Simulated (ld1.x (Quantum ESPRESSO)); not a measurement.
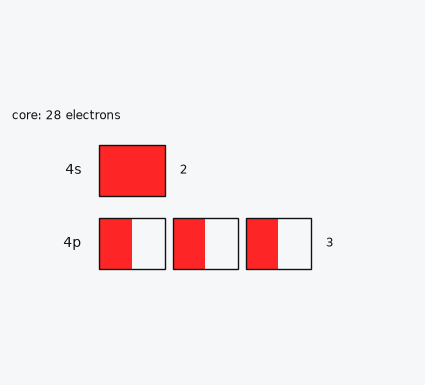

The valence shells of the reference configuration: a box for each of the 2l + 1 orbitals, shaded by the share of the shell that is filled, with the electron count at the right.

# Pseudopotential generation for As (part 1 of 2)

Arsenic (As, Z = 33), core [Ar] 3d10, reference valence 4s2 4p3, valence charge 5. Computed at this level: TM potential, LDA (PZ), scalar-relativistic, made with ld1.x (Quantum ESPRESSO) 7.5.

Input file:
```
 &input
   title='As', zed=33., rel=1, dft='PZ', iswitch=3,
   config='[Ar] 3d10 4s2 4p3',
   nld=2, rlderiv=1.40, eminld=-3.0, emaxld=5.0, deld=0.02
 /
 &inputp
   pseudotype=2, tm=.true., lloc=0,
   nlcc=.true.,
   file_pseudopw='As.UPF', file_wfcaegen='ae.wfc', file_wfcncgen='nc.wfc', file_beta='beta', file_chi='chi'
 /
2
4P  2  1   3.00   0.00  1.30  1.30  0.0
4S  1  0   2.00   0.00  1.30  1.30  0.0
 &test
   configts(1)='4s2 4p3'
 /
```

Input of the test run:
```
 &input
   title='As', zed=33., rel=1, dft='PZ', iswitch=2,
   config='[Ar] 3d10 4s2 4p3'
 /
 &test
   file_pseudo='As.UPF', nconf=10,
   configts(1)='4s2 4p3',
   configts(2)='4s2 4p2',
   configts(3)='4s2 4p1',
   configts(4)='4s2 4p0',
   configts(5)='4s0 4p5',
   configts(6)='4s2 4p2.5',
   configts(7)='4s1 4p3',
   configts(8)='4s1 4p0',
   configts(9)='4s2 4p3', lsdts(9)=1,
   configts(10)='4s2 4p2', lsdts(10)=1
 /
```

Hardware: 1 CPU thread, shared host.

Run as:
```bash
ld1.x < As.in > As.out
```

Log:
```
     Program LD1 v.7.5
     --------------------------- All-electron run ----------------------------

     As
     scalar relativistic calculation

     atomic number is 33.00
     dft =PZ   lsd =0 sic =0 latt =0  beta=0.20 tr2=1.0E-14
     Exchange-correlation= PZ
                           (   1   1   0   0   0   0   0)
     mesh =1209 r(mesh) =  99.83237 a.u. xmin = -7.00 dx = 0.01250
     1 Ry =  13.60569312 eV, c = 137.03599908

     n l     nl                  e(Ry)          e(Ha)          e(eV)
     1 0     1S 1( 2.00)      -859.8456      -429.9228    -11698.7957
     2 0     2S 1( 2.00)      -109.0973       -54.5486     -1484.3438
     2 1     2P 1( 6.00)       -95.7674       -47.8837     -1302.9813
     3 0     3S 1( 2.00)       -13.9278        -6.9639      -189.4976
     3 1     3P 1( 6.00)        -9.8057        -4.9028      -133.4130
     3 2     3D 1(10.00)        -3.0056        -1.5028       -40.8935
     4 0     4S 1( 2.00)        -1.0806        -0.5403       -14.7027
     4 1     4P 1( 3.00)        -0.3930        -0.1965        -5.3475

     final scf error:  7.8E-15 reached in  28 iterations

     Etot =   -4515.501452 Ry,   -2257.750726 Ha,  -61436.527055 eV

     Ekin =    4600.780690 Ry,    2300.390345 Ha,   62596.810194 eV
     Encl =  -10890.482353 Ry,   -5445.241176 Ha, -148172.560854 eV
     Eh   =    1935.205793 Ry,     967.602896 Ha,   26329.816144 eV
     Exc  =    -161.005582 Ry,     -80.502791 Ha,   -2190.592539 eV

     normalization and overlap integrals

     s(1S/1S) =  1.000000  <r> =   0.0456  <r2> =    0.0028  r(max) =   0.0299
     s(2S/2S) =  1.000000  <r> =   0.2031  <r2> =    0.0486  r(max) =   0.1701
     s(2P/2P) =  1.000000  <r> =   0.1774  <r2> =    0.0385  r(max) =   0.1358
     s(3S/3S) =  1.000000  <r> =   0.5995  <r2> =    0.4144  r(max) =   0.5239
     s(3P/3P) =  1.000000  <r> =   0.6180  <r2> =    0.4492  r(max) =   0.5239
     s(3D/3D) =  1.000000  <r> =   0.6789  <r2> =    0.5836  r(max) =   0.4740
     s(4S/4S) =  1.000000  <r> =   1.9315  <r2> =    4.3058  r(max) =   1.6136
     s(4P/4P) =  1.000000  <r> =   2.5451  <r2> =    7.6983  r(max) =   1.9709

     ------------------------ End of All-electron run ------------------------

     --------------------- Generating NC pseudopotential ---------------------

      Generating local pot.: lloc=0, matching radius rcloc =   1.3000

      Computing core charge for nlcc:

       r > 1.26 : true rho core
       r < 1.26 : rho core = a sin(br)/r    a=   5.53  b=   2.14

      Integrated core pseudo-charge :   4.27

      Wfc   4P  rcut= 1.289  Using Troullier-Martins method

     ------------------- End of pseudopotential generation -------------------

     --------------------------- All-electron run ----------------------------

     As
     scalar relativistic calculation

     atomic number is 33.00
     dft =PZ   lsd =0 sic =0 latt =0  beta=0.20 tr2=1.0E-14
     Exchange-correlation= PZ
                           (   1   1   0   0   0   0   0)
     mesh =1209 r(mesh) =  99.83237 a.u. xmin = -7.00 dx = 0.01250
     1 Ry =  13.60569312 eV, c = 137.03599908

     n l     nl                  e(Ry)          e(Ha)          e(eV)
     1 0     1S 1( 2.00)      -859.8456      -429.9228    -11698.7957
     2 0     2S 1( 2.00)      -109.0973       -54.5486     -1484.3438
     2 1     2P 1( 6.00)       -95.7674       -47.8837     -1302.9813
     3 0     3S 1( 2.00)       -13.9278        -6.9639      -189.4976
     3 1     3P 1( 6.00)        -9.8057        -4.9028      -133.4130
     3 2     3D 1(10.00)        -3.0056        -1.5028       -40.8935
     4 0     4S 1( 2.00)        -1.0806        -0.5403       -14.7027
     4 1     4P 1( 3.00)        -0.3930        -0.1965        -5.3475

     final scf error:  7.8E-15 reached in  28 iterations

     Etot =   -4515.501452 Ry,   -2257.750726 Ha,  -61436.527055 eV

     Ekin =    4600.780690 Ry,    2300.390345 Ha,   62596.810194 eV
     Encl =  -10890.482353 Ry,   -5445.241176 Ha, -148172.560854 eV
     Eh   =    1935.205793 Ry,     967.602896 Ha,   26329.816144 eV
     Exc  =    -161.005582 Ry,     -80.502791 Ha,   -2190.592539 eV

     normalization and overlap integrals

     s(1S/1S) =  1.000000  <r> =   0.0456  <r2> =    0.0028  r(max) =   0.0299
     s(2S/2S) =  1.000000  <r> =   0.2031  <r2> =    0.0486  r(max) =   0.1701
     s(2P/2P) =  1.000000  <r> =   0.1774  <r2> =    0.0385  r(max) =   0.1358
     s(3S/3S) =  1.000000  <r> =   0.5995  <r2> =    0.4144  r(max) =   0.5239
     s(3P/3P) =  1.000000  <r> =   0.6180  <r2> =    0.4492  r(max) =   0.5239
     s(3D/3D) =  1.000000  <r> =   0.6789  <r2> =    0.5836  r(max) =   0.4740
     s(4S/4S) =  1.000000  <r> =   1.9315  <r2> =    4.3058  r(max) =   1.6136
     s(4P/4P) =  1.000000  <r> =   2.5451  <r2> =    7.6983  r(max) =   1.9709

     ------------------------ End of All-electron run ------------------------

     Computing logarithmic derivative in   1.39761
     Computing logarithmic derivative in   1.39761
     Computing the partial wave expansion
       no projector for channel:   0
     R is outside the sphere for l=    1 j= 0.00

     ---------------------- Testing the pseudopotential ----------------------

     As
     scalar relativistic calculation

     atomic number is 33.00   valence charge is  5.00
     dft =PZ   lsd =0 sic =0 latt =0  beta=0.20 tr2=1.0E-14
     mesh =1209 r(mesh) =  99.83237 xmin = -7.00 dx = 0.01250

     n l     nl             e AE (Ry)        e PS (Ry)    De AE-PS (Ry)
     1 0     4S   1( 2.00)       -1.08063       -1.08063       -0.00000
     2 1     4P   1( 3.00)       -0.39303       -0.39302       -0.00002

     eps = 2.3E-15  iter = 16

     Etot =   -4515.501452 Ry,   -2257.750726 Ha,  -61436.527055 eV
     Etotps =   -17.551083 Ry,      -8.775542 Ha,    -238.794651 eV

     Ekin =       4.476740 Ry,       2.238370 Ha,      60.909147 eV
     Encl =     -23.045986 Ry,     -11.522993 Ha,    -313.556612 eV
     Ehrt =       9.881151 Ry,       4.940576 Ha,     134.439915 eV
     Ecxc =      -8.495712 Ry,      -4.247856 Ha,    -115.590047 eV
     (Ecc =      -4.949247 Ry,      -2.474624 Ha,     -67.337936 eV)
     Epseu=      -0.367277 Ry,      -0.183638 Ha,      -4.997053 eV

     ---------------------- End of pseudopotential test ----------------------
```

Output of the test run (extracts):
```
     ---------------------- Testing the pseudopotential ----------------------

     As
     scalar relativistic calculation

     atomic number is 33.00   valence charge is  5.00
     dft =PZ   lsd =0 sic =0 latt =0  beta=0.20 tr2=1.0E-14
     mesh =1209 r(mesh) =  99.83237 xmin = -7.00 dx = 0.01250

     n l     nl             e AE (Ry)        e PS (Ry)    De AE-PS (Ry)
     1 0     4S   1( 2.00)       -1.08063       -1.08063       -0.00000
     2 1     4P   1( 3.00)       -0.39303       -0.39302       -0.00002

     eps = 4.3E-16  iter = 16

     Etot =   -4515.501452 Ry,   -2257.750726 Ha,  -61436.527055 eV
     Etotps =   -17.551083 Ry,      -8.775542 Ha,    -238.794651 eV

     Ekin =       4.476740 Ry,       2.238370 Ha,      60.909147 eV
     Encl =     -23.045986 Ry,     -11.522993 Ha,    -313.556613 eV
     Ehrt =       9.881151 Ry,       4.940576 Ha,     134.439915 eV
     Ecxc =      -8.495712 Ry,      -4.247856 Ha,    -115.590047 eV
     (Ecc =      -4.949247 Ry,      -2.474624 Ha,     -67.337936 eV)
     Epseu=      -0.367277 Ry,      -0.183638 Ha,      -4.997053 eV

     ---------------------- End of pseudopotential test ----------------------

     ---------------------- Testing the pseudopotential ----------------------

     As
     scalar relativistic calculation

     atomic number is 33.00   valence charge is  5.00
     dft =PZ   lsd =0 sic =0 latt =0  beta=0.20 tr2=1.0E-14
     mesh =1209 r(mesh) =  99.83237 xmin = -7.00 dx = 0.01250

     n l     nl             e AE (Ry)        e PS (Ry)    De AE-PS (Ry)
     1 0     4S   1( 2.00)       -1.73510       -1.73687        0.00176
     2 1     4P   1( 2.00)       -0.99552       -0.99640        0.00089

     eps = 5.0E-17  iter = 10

     Etot =   -4514.816057 Ry,   -2257.408029 Ha,  -61427.201784 eV
     Etotps =   -16.865234 Ry,      -8.432617 Ha,    -229.463198 eV
     dEtot_ae =       0.685395 Ry
     dEtot_ps =       0.685849 Ry,   Delta E=      -0.000454 Ry

     Ekin =       3.899705 Ry,       1.949853 Ha,      53.058194 eV
     Encl =     -19.470154 Ry,      -9.735077 Ha,    -264.904944 eV
     Ehrt =       6.924915 Ry,       3.462458 Ha,      94.218269 eV
     Ecxc =      -7.962158 Ry,      -3.981079 Ha,    -108.330680 eV
     (Ecc =      -4.949247 Ry,      -2.474624 Ha,     -67.337936 eV)
     Epseu=      -0.257542 Ry,      -0.128771 Ha,      -3.504036 eV

     ---------------------- End of pseudopotential test ----------------------

     ---------------------- Testing the pseudopotential ----------------------

     As
     scalar relativistic calculation

     atomic number is 33.00   valence charge is  5.00
     dft =PZ   lsd =0 sic =0 latt =0  beta=0.20 tr2=1.0E-14
     mesh =1209 r(mesh) =  99.83237 xmin = -7.00 dx = 0.01250

     n l     nl             e AE (Ry)        e PS (Ry)    De AE-PS (Ry)
     1 0     4S   1( 2.00)       -2.48256       -2.48796        0.00540  !
     2 1     4P   1( 1.00)       -1.68735       -1.69018        0.00283

     eps = 5.9E-16  iter = 10

     Etot =   -4513.481142 Ry,   -2256.740571 Ha,  -61409.039328 eV
     Etotps =   -15.528337 Ry,      -7.764169 Ha,    -211.273789 eV
     dEtot_ae =       2.020311 Ry
     dEtot_ps =       2.022746 Ry,   Delta E=      -0.002435 Ry

     Ekin =       2.982856 Ry,       1.491428 Ha,      40.583823 eV
     Encl =     -15.286376 Ry,      -7.643188 Ha,    -207.981740 eV
     Ehrt =       4.234396 Ry,       2.117198 Ha,      57.611894 eV
     Ecxc =      -7.335025 Ry,      -3.667513 Ha,     -99.798102 eV
     (Ecc =      -4.949247 Ry,      -2.474624 Ha,     -67.337936 eV)
     Epseu=      -0.124188 Ry,      -0.062094 Ha,      -1.689665 eV

     ---------------------- End of pseudopotential test ----------------------

     ---------------------- Testing the pseudopotential ----------------------

     As
     scalar relativistic calculation

     atomic number is 33.00   valence charge is  5.00
     dft =PZ   lsd =0 sic =0 latt =0  beta=0.20 tr2=1.0E-14
     mesh =1209 r(mesh) =  99.83237 xmin = -7.00 dx = 0.01250

     n l     nl             e AE (Ry)        e PS (Ry)    De AE-PS (Ry)
     1 0     4S   1( 2.00)       -3.29733       -3.30827        0.01094  !
     2 1     4P   1( 0.00)       -2.44402       -2.44942        0.00539  !

     eps = 5.2E-17  iter =  7

     Etot =   -4511.420230 Ry,   -2255.710115 Ha,  -61380.999204 eV
     Etotps =   -13.463031 Ry,      -6.731516 Ha,    -183.173871 eV
     dEtot_ae =       4.081222 Ry
     dEtot_ps =       4.088052 Ry,   Delta E=      -0.006830 Ry

     Ekin =       1.758570 Ry,       0.879285 Ha,      23.926570 eV
     Encl =     -10.637788 Ry,      -5.318894 Ha,    -144.734476 eV
     Ehrt =       2.071711 Ry,       1.035855 Ha,      28.187064 eV
     Ecxc =      -6.655525 Ry,      -3.327762 Ha,     -90.553029 eV
     (Ecc =      -4.949247 Ry,      -2.474624 Ha,     -67.337936 eV)

     ---------------------- End of pseudopotential test ----------------------

     ---------------------- Testing the pseudopotential ----------------------

     As
     scalar relativistic calculation

     atomic number is 33.00   valence charge is  5.00
     dft =PZ   lsd =0 sic =0 latt =0  beta=0.20 tr2=1.0E-14
     mesh =1209 r(mesh) =  99.83237 xmin = -7.00 dx = 0.01250

     n l     nl             e AE (Ry)        e PS (Ry)    De AE-PS (Ry)
     1 0     4S   1( 0.00)       -1.20546       -1.20959        0.00412
     2 1     4P   1( 5.00)       -0.48248       -0.48406        0.00158

     eps = 2.2E-15  iter = 13

     Etot =   -4514.089864 Ry,   -2257.044932 Ha,  -61417.321426 eV
     Etotps =   -16.137125 Ry,      -8.068562 Ha,    -219.556769 eV
     dEtot_ae =       1.411588 Ry
     dEtot_ps =       1.413958 Ry,   Delta E=      -0.002371 Ry

     Ekin =       5.580337 Ry,       2.790169 Ha,      75.924359 eV
     Encl =     -22.292130 Ry,     -11.146065 Ha,    -303.299887 eV
     Ehrt =       9.386791 Ry,       4.693396 Ha,     127.713798 eV
     Ecxc =      -8.255299 Ry,      -4.127649 Ha,    -112.319059 eV
     (Ecc =      -4.949247 Ry,      -2.474624 Ha,     -67.337936 eV)
     Epseu=      -0.556824 Ry,      -0.278412 Ha,      -7.575980 eV

     ---------------------- End of pseudopotential test ----------------------

     ---------------------- Testing the pseudopotential ----------------------

     As
     scalar relativistic calculation

     atomic number is 33.00   valence charge is  5.00
     dft =PZ   lsd =0 sic =0 latt =0  beta=0.20 tr2=1.0E-14
     mesh =1209 r(mesh) =  99.83237 xmin = -7.00 dx = 0.01250

     n l     nl             e AE (Ry)        e PS (Ry)    De AE-PS (Ry)
     1 0     4S   1( 2.00)       -1.39404       -1.39470        0.00066
     2 1     4P   1( 2.50)       -0.68113       -0.68144        0.00030

     eps = 4.5E-15  iter = 14

     Etot =   -4515.234160 Ry,   -2257.617080 Ha,  -61432.890360 eV
     Etotps =   -17.283688 Ry,      -8.641844 Ha,    -235.156550 eV
     dEtot_ae =       0.267292 Ry
     dEtot_ps =       0.267395 Ry,   Delta E=      -0.000103 Ry

     Ekin =       4.232977 Ry,       2.116489 Ha,      57.592593 eV
     Encl =     -21.346794 Ry,     -10.673397 Ha,    -290.437931 eV
     Ehrt =       8.391420 Ry,       4.195710 Ha,     114.171081 eV
     Ecxc =      -8.243731 Ry,      -4.121865 Ha,    -112.161672 eV
     (Ecc =      -4.949247 Ry,      -2.474624 Ha,     -67.337936 eV)
     Epseu=      -0.317560 Ry,      -0.158780 Ha,      -4.320620 eV
```

(Continued in part 2.) Outcome of the run: generated, with a ghost state.

Cost: the run behind this took 1.1 s of wall time on one thread (processor not recorded).
